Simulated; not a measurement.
# k/polar: the cell at several levels of theory, part 2 of 2

The system is k/polar (polar orthorhombic host), a generated structure that needn't be the ground state.

Plane waves. The steps go on from the part before.

## 3. r2SCAN: cell and atoms

Start: the result of step 2.

Contents of input.yaml:

```yaml
crystal:
  lattice:
    - [4.2605906321, 0.0750950263, 2.9474e-06]
    - [0.0755139782, 4.6392107279, 1.0396e-06]
    - [3.0739e-06, 1.0782e-06, 5.1662333319]
  atoms:
    - { symbol: Si, position: [0.2499997388, 0.2043339514, 0.103631058] }
    - { symbol: Si, position: [0.2499997035, 0.7043330715, 0.4085213997] }
    - { symbol: Si, position: [0.7499987837, 0.2043327125, 0.5912168693] }
    - { symbol: Ti, position: [0.7500016484, 0.7043317313, 0.9251858726] }
    - { symbol: O, position: [0.0105533681, 0.3796365703, 0.3642552107] }
    - { symbol: O, position: [0.0460949432, 0.8880257008, 0.1403868955] }
    - { symbol: O, position: [0.5143942754, 0.529583326, 0.6197870613] }
    - { symbol: O, position: [0.5145150934, 1.0557372045, 0.861293299] }
    - { symbol: O, position: [0.4894462087, 1.0290300452, 0.364256362] }
    - { symbol: O, position: [0.4539043957, 0.5206420565, 0.1403863771] }
    - { symbol: O, position: [0.9854861187, 0.3529296467, 0.8612919637] }
    - { symbol: O, position: [0.9856057225, 0.8790839833, 0.6197876311] }
kpoints:
  mp_grid: { grid: [6, 6, 4] }
hamiltonian:
  xc: r2scan
scf:
  occupations: { method: fermi_dirac, width: 0.02 }
relax:
  f_tol: 0.005
  cell: {}
output:
  write_density: true
  write_potential: true
  elf: true
  volumetric_format: npy
```

Log:

```text
Warning: the atoms were moved onto the symmetric positions of the space group found under crystal.symmetry.tolerance 1.0e-5 (fractional; no operation is sought that the atoms, as they stand in a round, miss by more than twice it, and no atom is moved by as much as it), and the run uses the moved positions. Before a round's move an operation carried an atom to 2.01e-5 Å from where it should land, the largest such distance. Atom 3 (counting from 0) moved farthest, by 1.01e-5 Å; the longest move in fractions of the cell, of whichever atom, is 0.22 of the tolerance, in 1 round. To run the atoms as typed, lower crystal.symmetry.tolerance until the operations that they miss are no longer found, or set crystal.symmetry.detect: false (a key that needs symmetry detection or time reversal refuses this as the deck is read). The positions used, in the order of the run's atom list: position: [0.25, 0.20433333333333334, 0.103631058]; position: [0.25, 0.7043333333333334, 0.4085213997]; position: [0.75, 0.20433333333333334, 0.5912168693]; position: [0.75, 0.7043333333333334, 0.9251858726]; position: [0.010553579700000013, 0.3796365958833333, 0.36425578635]; position: [0.046095273750000006, 0.8880251554833334, 0.14038663629999998]; position: [0.51439427645, 0.5295830046833333, 0.6197873462000001]; position: [0.51451448735, 1.0557371122333334, 0.86129263135]; position: [0.4894464203, 1.0290300707833333, 0.36425578635]; position: [0.45390472625, 0.5206415111833333, 0.14038663629999998]; position: [0.9854855126500001, 0.35292955443333335, 0.86129263135]; position: [0.98560572355, 0.8790836619833333, 0.6197873462000001]; The lattice was moved too: crystal.lattice misses the space group found at crystal.symmetry.tolerance 1.0e-5 in a digit that the deck types, which is why this is a warning: making the lattice exact moves one of its numbers by a whole unit of that number's last typed decimal, or more. The operation that it misses by the most changes a squared length by the fraction 2.70e-6. The run uses the lattice that is a stretch of the typed one, with no rotation, onto the one that keeps every operation to a double's rounding (on a very oblique basis the stretch itself rounds by more); the deck's lattice vector that moved farthest moved by 3.49e-6 Å. To run the lattice as typed, set crystal.symmetry.tolerance under 2.70e-6, the least fraction by which an operation that the lattice misses changes a squared length (the same key also sets how far an atom may lie from its image, so lowering it can lose operations that the atoms keep only within it), or set crystal.symmetry.detect: false, as for the atoms. crystal.lattice made exact, in Å and degrees: [[4.26059063210101, 0.0750950263002955, 1.9834171139915589e-7], [0.07551397820037696, 4.63921072790011, 1.3229827095523321e-8], [-2.403110355898915e-7, -1.0821136257388304e-8, 5.166233331901021]]. Pasted over the deck's crystal.lattice, beside positions in fractional coordinates, it runs the same cell (given as lengths and angles, that cell in the form's own orientation, a rigid turn of the misfit's size from the one run here, for which a checkpoint.post_process_only pass over this run's state can be refused: where this run relaxes nothing, give such a pass this deck's own crystal.lattice, as typed; behind a relaxation, as crystal.lattice, the state's own cell, identity.cell in its checkpoint.json), and a matrix so pasted ends this notice, except on a very skew basis of the lattice, where the rounding of the pasted numbers themselves can read as a misfit: the cell is then moved again, and that move is told again. The lattice as run is in this notice's lattice.as_run_ang field (Run.prep()["deck_notices"] in Python, the deck_notice line of an events file, deck_notices of dft run --dry-run=json, or deck_notices in record.json in the deck's checkpoint.write directory).
Engine: dft, x86_64-unknown-linux-gnu
Pseudopotentials: kind: paw
Pseudopotential: Si, paw, valence charge 4, recommended cutoff 500 eV (meta_gga), Si.paw
Pseudopotential: Ti, paw, valence charge 12, recommended cutoff 500 eV (meta_gga), Ti.paw
Pseudopotential: O, paw, valence charge 6, recommended cutoff 500 eV (meta_gga), O.paw
Functional definition: r2SCAN
  parameter k0 = 0.174
  parameter k1 = 0.065
  parameter a1 = 4.9479
  exchange = r2scan_x(k0 = k0, k1 = k1, a1 = a1)
  correlation = r2scan_c
Crystal: 12 atoms, lattice volume = 102.085 Å³
Basis set: ecut = 500 eV, 2609 PW (Γ), exchange–correlation on 128×144×160 points (64 copies of the dense FFT grid, shifted against one another)
Bands: 48, of which v1, the nominal top of the filled ones, is band 36 counted from 1 (35 counted from 0)
Symmetry: 2 space group operations
Space group: P2 (ITA 3), of the structure as read, at distance tolerance 4.7e-5 Å
k-points: 60 of 144 (time reversal used)
Non-local potential: Si, projectors of the file, l = 0: 2, l = 1: 2, l = 2: 2
Non-local potential: Ti, projectors of the file, l = 0: 3, l = 1: 2, l = 2: 3, l = 3: 1
Non-local potential: O, projectors of the file, l = 0: 2, l = 1: 2, l = 2: 1
PAW form: soft (Blöchl's): semilocal exchange-correlation on the pseudo side does not see the compensation charge
PAW frozen core: Si, regenerated for the run's functional (the file was generated under x = pbe(κ = 0.804, μ = 0.2195149727645171), c = pbe(β = 0.06672455060314922))
PAW frozen core: Ti, regenerated for the run's functional (the file was generated under x = pbe(κ = 0.804, μ = 0.2195149727645171), c = pbe(β = 0.06672455060314922))
PAW frozen core: O, regenerated for the run's functional (the file was generated under x = pbe(κ = 0.804, μ = 0.2195149727645171), c = pbe(β = 0.06672455060314922))
PAW one-centre angular grid: Si, 302 points (default); XC on 160 Gauss nodes
PAW one-centre angular grid: Ti, 590 points (default); XC on 160 Gauss nodes
PAW one-centre angular grid: O, 302 points (default); XC on 160 Gauss nodes
Initial density: superposition of atomic densities (neutral atoms: chi_scale 0, normalization atom), corrected by the library's trained network
Initial wavefunctions: pseudopotential atomic-orbital guess
Functional: x = r2scan, c = r2scan; τ floored in thin density (d = 2e-4 eV/Å³)
SCF iter   1: F=—  HF=-8983.745781 eV  |F-HF|=—  |Δ(HF+E_count)|=         —  Δρ=1.78e-2  dr2=4.02e-1  dr2_τ=8.80e-1  ethr=1.77e-3  ⟨swp⟩=7.2  Hψ=13430  notcnv=0  defer=18
preconditioner: auto → Resta (q_TF=auto, 2.574 Å⁻¹)  ε∞=4.4  [insulator: Δε(μ)=3.477 eV  Ē_g=15.947 eV  σ=0.020 eV  W_gap=1.00  n_scr=28 (ndim 8)  ℏωp=29.4 eV  f_vac=0.001  D(μ)=0.00/eV (n_scr^D=0)  ε∞_Penn≈4.4]
SCF iter   2: F=—  HF=-8984.162705 eV  |F-HF|=—  |Δ(HF+E_count)|=   4.17e-1  Δρ=8.68e-3  dr2=4.68e-2  dr2_τ=1.40e-2  ethr=5.58e-4  ⟨swp⟩=3.0  Hψ=6046  notcnv=0  defer=420
SCF iter   3: F=—  HF=-8984.161011 eV  |F-HF|=—  |Δ(HF+E_count)|=   1.69e-3  Δρ=4.60e-3  dr2=1.38e-2  dr2_τ=9.32e-4  ethr=6.50e-5  ⟨swp⟩=3.4  Hψ=4810  notcnv=0  defer=420
SCF iter   4: F=—  HF=-8984.160670 eV  |F-HF|=—  |Δ(HF+E_count)|=   3.41e-4  Δρ=1.70e-3  dr2=2.13e-3  dr2_τ=3.08e-4  ethr=1.91e-5  ⟨swp⟩=2.0  Hψ=4200  notcnv=0  defer=420
SCF iter   5: F=—  HF=-8984.160167 eV  |F-HF|=—  |Δ(HF+E_count)|=   5.03e-4  Δρ=4.17e-4  dr2=1.54e-4  dr2_τ=9.71e-6  ethr=2.96e-6  ⟨swp⟩=2.0  Hψ=4395  notcnv=0  defer=420
SCF iter   6: F=—  HF=-8984.160049 eV  |F-HF|=—  |Δ(HF+E_count)|=   1.17e-4  Δρ=2.35e-4  dr2=6.55e-5  dr2_τ=3.71e-6  ethr=2.14e-7  ⟨swp⟩=2.0  Hψ=4370  notcnv=0  defer=420
SCF iter   7: F=—  HF=-8984.160252 eV  |F-HF|=—  |Δ(HF+E_count)|=   2.03e-4  Δρ=8.06e-5  dr2=8.80e-6  dr2_τ=1.44e-7  ethr=9.10e-8  ⟨swp⟩=2.0  Hψ=4512  notcnv=0  defer=420
SCF iter   8: F=—  HF=-8984.160251 eV  |F-HF|=—  |Δ(HF+E_count)|=   1.27e-6  Δρ=1.28e-5  dr2=1.77e-7  dr2_τ=7.43e-9  ethr=1.22e-8  ⟨swp⟩=2.0  Hψ=4551  notcnv=0  defer=420
SCF iter   9: F=-8984.160251 eV  HF=-8984.160251 eV  |F-HF|=1.33e-8  |Δ(HF+E_count)|=   1.68e-8  Δρ=4.87e-6  dr2=2.08e-8  dr2_τ=2.05e-9  ethr=1.39e-10  ⟨swp⟩=11.0  Hψ=29307  notcnv=0
SCF 1 converged in 9 iterations: F = -8984.160251 eV  dr2 = 2.08e-8
relax step   1: F+E_penalty+E_count = -8984.16025098 eV  Δ(F+E_penalty+E_count) = +0.000e0 eV  max|allowed force component| = 1.382e-1 eV/Å  Δτ_max = 0.0000 Å  P = -8.388 GPa  Ω = 102.085 Å³  (9 SCF iters, dr2 threshold 1.00e-7 eV, accepted)
[... 13 lines left out ...]
relax step   2: F+E_penalty+E_count = -8984.21982582 eV  Δ(F+E_penalty+E_count) = -5.957e-2 eV  max|allowed force component| = 1.355e-1 eV/Å  Δτ_max = 0.0032 Å  P = -4.087 GPa  Ω = 100.538 Å³  energy of the carried Pulay correction = +1.054e-3 eV  (6 SCF iters, dr2 threshold 1.20e-6 eV, accepted)
[... 12 lines left out ...]
relax step   3: F+E_penalty+E_count = -8984.23999426 eV  Δ(F+E_penalty+E_count) = -2.017e-2 eV  max|allowed force component| = 3.521e-2 eV/Å  Δτ_max = 0.0051 Å  P = +0.177 GPa  Ω = 99.143 Å³  energy of the carried Pulay correction = +2.019e-3 eV  (6 SCF iters, dr2 threshold 1.20e-6 eV, accepted)
[... 8 lines left out ...]
relax step   4: F+E_penalty+E_count = -8984.24014614 eV  Δ(F+E_penalty+E_count) = -1.519e-4 eV  max|allowed force component| = 1.998e-2 eV/Å  Δτ_max = 0.0011 Å  P = +0.018 GPa  Ω = 99.195 Å³  energy of the carried Pulay correction = +1.983e-3 eV  (4 SCF iters, dr2 threshold 3.55e-7 eV, accepted)
[... 9 lines left out ...]
relax step   5: F+E_penalty+E_count = -8984.24017160 eV  Δ(F+E_penalty+E_count) = -2.546e-5 eV  max|allowed force component| = 3.462e-3 eV/Å  Δτ_max = 0.0010 Å  P = +0.001 GPa  Ω = 99.200 Å³  energy of the carried Pulay correction = +1.979e-3 eV  (5 SCF iters, dr2 threshold 2.50e-8 eV, accepted)
[... 9 lines left out ...]
relax step   6: F+E_penalty+E_count = -8984.23796466 eV  Δ(F+E_penalty+E_count) = +2.207e-3 eV  max|allowed force component| = 3.790e-3 eV/Å  Δτ_max = 0.0000 Å  P = +0.029 GPa  Ω = 99.200 Å³  stress off target by 3.82e-2 GPa  SCF on the basis re-selected at this cell (its energy is not comparable with the rows above)  (5 SCF iters)
basis re-selected at this cell: Δ(F+E_penalty+E_count) = +2.207e-3 eV, ΔP = +0.027 GPa vs the last step (what re-selecting the basis moved, of the pressure what is left beyond the Pulay correction that the steps carried, after the strain that the cell walked since its last selection, with what the two solves' SCF thresholds leave and, on support functions, any second-order correction that the steps lacked; it is no measure of the basis error at this ecutwfc). This SCF's stress stands 3.82e-2 GPa from its target on what of the cell is left free (relax.cell.stress_tol is 5.00e-2 GPa) and its largest allowed force component is 3.79e-3 eV/Å (relax.f_tol is 5.00e-3 eV/Å): within both
SCF converged after 5 iterations
Free energy (F): -8984.237965 eV
Harris-Foulkes:  -8984.237965 eV  (|F-HF|=7.09e-11)
Internal energy: -8984.237965 eV  (E = F + TS)
E sigma→0 (E₀):  -8984.237965 eV
Fermi energy:    11.230602 eV
--- Per-component energies (eV) ---
  E_band       = -121.551186
  E_kinetic    = 1855.101016
  E_local      = -3344.997617  (includes V_loc(G=0)·N_el)
  E_nonlocal   = 442.872593
  E_hartree    = 1244.099147
  E_xc         = -847.112348
  E_vxc        = -1146.640182  (∫ρ·V_xc dr)
  E_paw        = -3898.150794  (= ΣΔE_a)
  E_vpaw       = -486.625637  (= ΣTr[D̂ρ^β])
  E_aug_tail   = 0.008512  (compensation charges beyond the density's cutoff)
  E_vtau       = 70.531898  (kinetic-family band-sum trace: ∫τ·v_τ [+ j·A + Jᵃ·Aᵃ] dr)
  E_ewald      = -4435.320190
  E_core_change = -0.738283  (= ΣΔE_core)
  E_smearing   = -0.000000  (= −TS)
  E_closure    = -0.000000  (closes the sum)
  Σ components = -8984.237965   (vs F -8984.237965, Δ=0.00e0)
--- Forces (eV/Å), atoms counted from 1 ---
  atom   1  Si    -0.00000000    -0.00000000     0.00269524
  atom   2  Si     0.00000000     0.00000000    -0.00076404
  atom   3  Si     0.00000000     0.00000000    -0.00153091
  atom   4  Ti     0.00000000     0.00000000    -0.00378829
  atom   5  O     -0.00124051     0.00185405     0.00093348
  atom   6  O      0.00001680     0.00018822    -0.00056707
  atom   7  O      0.00010155     0.00023161     0.00048312
  atom   8  O     -0.00141456     0.00139180     0.00085540
  atom   9  O      0.00124051    -0.00185405     0.00093348
  atom  10  O     -0.00001680    -0.00018822    -0.00056707
  atom  11  O      0.00141456    -0.00139180     0.00085540
  atom  12  O     -0.00010155    -0.00023161     0.00048312
  max |Σ_I F_I| component: 2.19e-5 eV/Å
--- Stress (GPa, compression-positive) ---
        0.037341       0.004074       0.000000
        0.004074       0.019678       0.000000
        0.000000       0.000000       0.029152
  P = ⅓ Tr σ = 0.0287 GPa (0.287 kbar)
--- Band table (eV; the first three rows and the last of 60) ---
  k-point 0: bands = ["-49.2897", "-24.5794", "-24.5477", "-24.4815", "-12.4152", "-9.8815", "-9.7196", "-9.4369", "-9.1875", "-8.8670", "-8.6900", "-8.1645", "0.0142", "0.9923", "2.4346", "2.9890", "3.2481", "4.0065", "4.1777", "4.2751", "4.6090", "5.0061", "5.2313", "5.7987", "6.2361", "6.5624", "6.9403", "7.2717", "7.2853", "7.4875", "8.3226", "8.5051", "9.0800", "9.2767", "9.5679", "9.7012", "13.0523", "13.2125", "13.3327", "15.6624", "15.8778", "16.6563", "19.8184", "19.9518", "20.9378", "21.8181", "21.9306", "22.6210"]
[... 3 lines left out ...]
--- Relaxed structure (5 steps of the walk, 5 accepted, 1 SCFs on fresh bases) ---
  F+E_penalty+E_count = -8984.23796466 eV   max|allowed force component| = 3.790e-3 eV/Å   (the final SCF, on the basis selected at the relaxed cell)
  cell:  # Å, volume = 99.2004 Å³
    - [4.218468384198133, 0.07281762807185323, 1.9637759472080084e-7]
    - [0.07301134654189106, 4.598149955234501, 1.302740994663255e-8]
    - [-2.3795465498427018e-7, -1.0715029121952797e-8, 5.115575599943249]
  atoms:
    - { symbol: Si, position: [0.24999999999999997, 0.2043333333333333, 0.10330064743219132] }
    - { symbol: Si, position: [0.25, 0.7043333333333335, 0.40838339362962744] }
    - { symbol: Si, position: [0.7499999999999999, 0.2043333333333334, 0.5912851184772161] }
    - { symbol: Ti, position: [0.75, 0.7043333333333334, 0.9250380935407693] }
    - { symbol: O, position: [0.01031166008049272, 0.37912099341733785, 0.36456988056057693] }
    - { symbol: O, position: [0.046208190130466745, 0.8879710507344613, 0.1407592184993638] }
    - { symbol: O, position: [0.5140245751874369, 0.5295896303486968, 0.6194007491372984] }
    - { symbol: O, position: [0.5136730496493529, 1.0566900269244135, 0.8612665252628584] }
    - { symbol: O, position: [0.48968833991950733, 1.0295456732493287, 0.36456988056057693] }
    - { symbol: O, position: [0.45379180986953327, 0.5206956159322058, 0.1407592184993638] }
    - { symbol: O, position: [0.9863269503506473, 0.3519766397422534, 0.8612665252628584] }
    - { symbol: O, position: [0.9859754248125625, 0.8790770363179694, 0.6194007491372981] }
```

Run time: 10 s. Hardware: 1 × NVIDIA H100 80GB HBM3 with 2 threads of AMD EPYC 7R13 (Zen 3), shared host; peak host memory 1.4 GiB.

The steps:

```csv
step,energy change (meV/atom),largest force (eV/Å),pressure (GPa),volume (Å³/atom)
1,0.0,0.1382,-8.39,8.507
2,-5.0,0.1355,-4.09,8.378
3,-6.6,0.0352,0.18,8.262
4,-6.7,0.0200,0.02,8.266
5,-6.7,0.0035,0.00,8.267
6,-6.5,0.0038,0.03,8.267
```

Step 6 solves the same cell on a plane-wave basis chosen anew, so the energy can jump there without a move.

The table lists every geometry solved, with passes on a fresh basis, whose energies don't compare exactly with the rows above.

```
                       before   after   change
                a (Å)   4.261   4.219  -0.99 %
                b (Å)   5.166   5.116  -0.98 %
                c (Å)   4.640   4.599  -0.89 %
                β (°)  91.942  91.899  -0.05 %
     volume (Å³/atom)   8.507   8.267  -2.83 %
shortest distance (Å)   1.741   1.725  -0.93 %
          space group      P2      P2     same
```

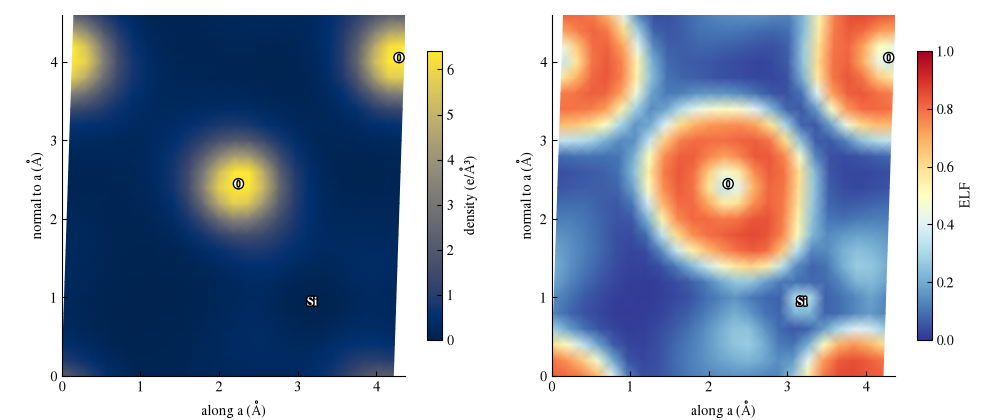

Density (left) and ELF (right) in a lattice plane of the grid's cell (edges 4.22 and 4.60 Å, at 0.591 of the third edge), which holds Si and O. Only atoms in the plane are labelled. Both are smooth fields of the valence electrons: close to the nuclei they are not physical.

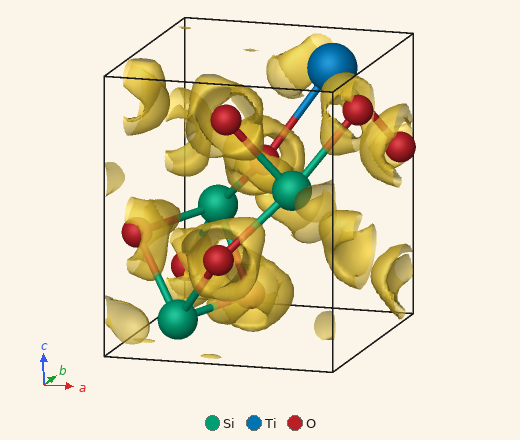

Surface of ELF = 0.81, drawn in one cell.

Outside the cores ELF peaks at 0.87 on the O–Si line, 0.7 Å from O; 0.87 beside O, off the lines to its neighbours, 0.6 Å from O; 0.84 in the shell around O, 0.6 Å from O.

## 4. Results

What follows sums up all 2 parts.

```
 level  a (Å)  b (Å)  c (Å)   β (°)  volume (Å³/atom)  space group  SCF geometries
   PBE  4.261  5.166  4.640  91.942             8.507           P2              17
r2SCAN  4.219  5.116  4.599  91.899             8.267           P2               6
```

**Reading.** The first relaxation changed the volume by +22.6 % from the start. The volume runs from r2SCAN (least) to PBE (most), a spread of 2.9 %, or 1.0 % in length if all axes shared it alike. The meshes differ: PBE 6×6×6, r2SCAN 6×6×4.
